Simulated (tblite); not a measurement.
# Frequency calculation, with input and output: C$_{5}$H$_{10}$BFSi

- system: C$_{5}$H$_{10}$BFSi
- method: GFN2-xTB harmonic vibrations, gas phase (tblite 0.8.0)

It belongs to a series of runs on one base structure; here: H on Si replaced by F.

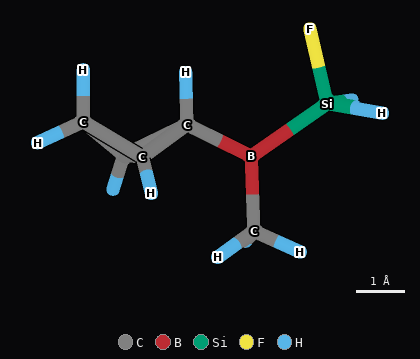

*The structure (stick view, seen at a tilt).*

### Input file
```
{"job": {"kind": "ir", "xc": "GFN2-xTB", "basis": "xTB"}, "charge": 0, "multiplicity": 1}
C     -1.143490     1.443141    -0.745841
B     -0.917545    -0.024898    -0.214318
Si    -2.386868    -1.321680    -0.189886
F     -1.851922    -2.732002     0.423226
C      0.505390    -0.448932     0.245853
C      1.735619     0.205407    -0.366547
C      2.683891    -0.159149     0.732511
C      1.385116     0.528052     1.014489
H     -0.434289     2.175129    -0.363536
H     -1.014027     1.430778    -1.830618
H     -2.148761     1.822643    -0.571321
H     -2.932070    -1.753001    -1.482212
H     -3.532337    -1.039323     0.682452
H      0.648105    -1.492688     0.531468
H      1.861028     0.748203    -1.277801
H      3.595530     0.418584     0.830390
H      2.799301    -1.202725     1.003778
H      1.138571     1.408778     1.566256
```

The first line tells a small driver script what to run in tblite; the rest is the geometry in Å.

Launch command:
```bash
OMP_NUM_THREADS=1 python <driver script> task.json out
```

### What the program printed
```
mode    cm-1     km/mol
  1      34.4      0.95
  2      54.2      0.05
  3      76.8      1.95
  4      83.5      1.53
  5     151.3      0.43
  6     176.2      2.81
  7     241.9      6.11
  8     293.0     24.66
  9     325.8      8.24
 10     409.9      5.11
 11     483.6     20.57
 12     611.4     33.40
 13     654.2      4.82
 14     726.6    129.34
 15     761.5     93.01
 16     770.3     36.01
 17     776.9    213.67
 18     810.9     43.27
 19     811.5    287.36
 20     864.5      6.00
 21     890.7      7.19
 22     934.0      6.90
 23     935.8      0.25
 24     980.3      2.09
 25     991.0      2.94
 26    1053.1     30.06
 27    1072.9     10.15
 28    1091.0      5.53
 29    1094.5      1.54
 30    1123.0      0.59
 31    1159.6     82.90
 32    1249.8     49.58
 33    1346.0     33.50
 34    1388.5     28.21
 35    1403.4      7.29
 36    1482.9      2.76
 37    1500.0      1.26
 38    1504.5      3.08
 39    2212.3    473.61
 40    2243.1    215.02
 41    2945.6     50.02
 42    2975.6     17.34
 43    3018.1     45.50
 44    3019.1     37.67
 45    3026.4     18.60
 46    3050.4     59.50
 47    3171.3     31.57
 48    3184.1     20.31
```

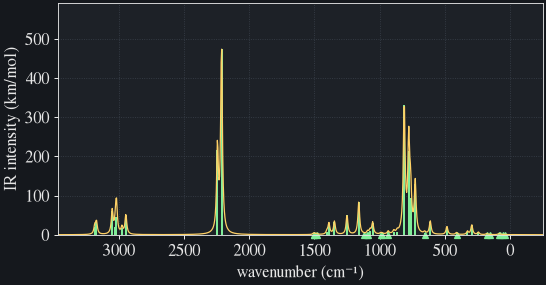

*Harmonic infrared spectrum, unscaled: sticks (degenerate modes added up, dark ones marked on the axis) with a Lorentzian envelope of 16 cm⁻¹ full width, scaled to the tallest stick.*

48 modes from 34 to 3184 cm⁻¹, none imaginary. The strongest line is at 2212 cm⁻¹ (474 km/mol).

### Key numbers

| quantity | value |
| --- | --- |
| outcome | converged |
| total energy | −638.5062 eV |
| zero-point energy | 84.5810 kcal/mol |
| hardware | 1 CPU thread, shared host |
| wall time | 0.69 s |
| peak memory | 0.18 GiB |

Hardware: one thread of Arm Neoverse V1. The machine was shared with other jobs.
